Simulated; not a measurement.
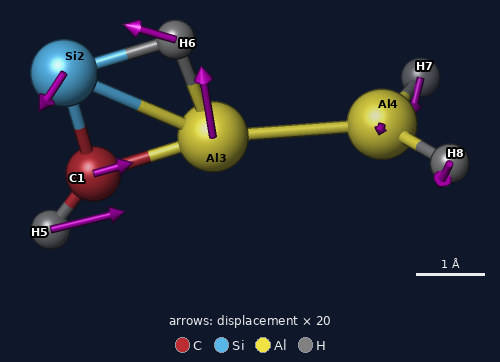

A relaxation of CH₄Al₂Si. The starting structure is drawn; purple arrows show the displacements, magnified 20 times. The two geometries are superimposed by the best rigid fit.

Style: ball-and-stick. Shown at a tilt.



The calculation used RKS PBE0-D4/def2-TZVP. (force threshold 0.005 eV/Å; at most 200 steps)

> What happened in the run?

After 5 accepted moves (6 points after the start) the energy has fallen by 0.028 eV. The largest force component goes from 0.59 to 0.0041 eV/Å. The line search rejected the trial step at point 4 of the run, counted from 0. Al3 moves most after the best rigid fit: 0.063 Å. By element the largest moves are Al 0.063 Å, H 0.058 Å, Si 0.037 Å, C 0.031 Å. Some distances before and after: Si2–Al3 2.578 → 2.542 Å, Al3–H6 1.782 → 1.749 Å, C1–Si2 1.793 → 1.768 Å, C1–Al3 1.866 → 1.842 Å. Among the angles between lasting bonds that change: C1–Al3–Al4 165.3° → 161.7°, Si2–Al3–Al4 150.7° → 154.2°, Al4–Al3–H6 108.6° → 111.6°. The run took 27 s on 2 threads of AMD EPYC 7R13, on a shared host.
